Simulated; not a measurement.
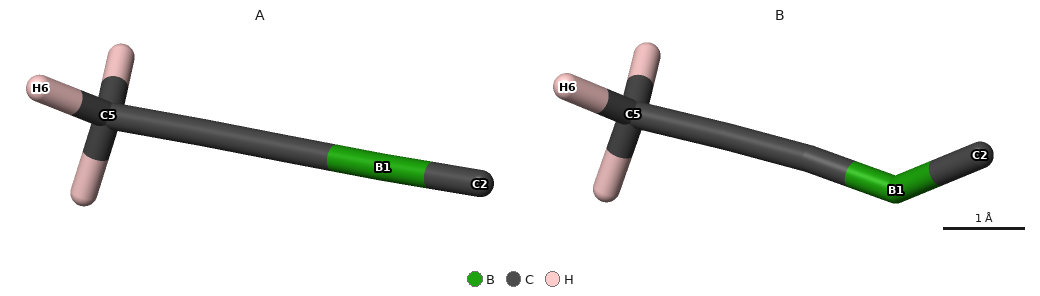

Two geometries of C4H3B, drawn at one scale. One is the start of a relaxation, the other its converged end. A stick model, seen at a tilt.

Method: RKS PBE-D4/def2-SVP. Settings: force threshold 0.03 eV/Å; at most 250 steps.

Q: Which of the two is the end point?

A: Structure A is the relaxed one. The energy falls by 13.0 kcal/mol in 8 geometry steps. Largest force component: 4.4 eV/Å at the start, 0.015 eV/Å at the end. The atom that moves furthest after the best rigid fit is a C atom (0.44 Å). By element the largest moves are C 0.44 Å, B 0.33 Å, H 0.11 Å. Near-neighbour distances that change, for instance: B–C 1.319 → 1.448 Å, B–C 1.426 → 1.476 Å, C–H 1.094 → 1.111 Å, C–C 1.236 → 1.248 Å. Bond angles that change, for instance: C–B–C 144.2° → 178.9°, B–C–C 175.5° → 179.8°.

Time and hardware: the run behind this (8 atoms in its input) took 30 s (wall time) on 2 threads of Arm Neoverse V1. The host was shared, and the program was a development build.
